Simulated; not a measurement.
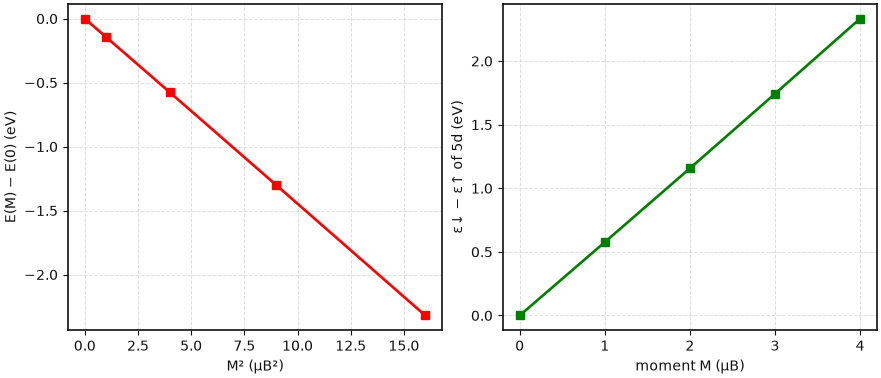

For W in [Xe] 4f14 5d4 6s2, the spin moment of the 5d shell is fixed at a series of values. Computed with the in-house radial solver: scalar-relativistic Kohn-Sham, PBEsol, spin-polarised, spherical densities, finite nucleus. The plot shows the energy and the exchange splitting.

What is the spin-polarisation energy, and which exchange integral follows?

The energy falls with the moment, to −2.32 eV at M = 4 μB, the largest moment run, in line with Hund's first rule (at fractional spins the functional's fractional-spin error adds to the fall). A fit E = −I M²/4 gives an exchange integral I of about 0.58 eV, and the exchange splitting grows nearly in proportion to M, to 2.33 eV (0.58 eV per μB).

Timing: 5 timed runs behind this took 0.28 s of wall time each, on one thread (processor not recorded).
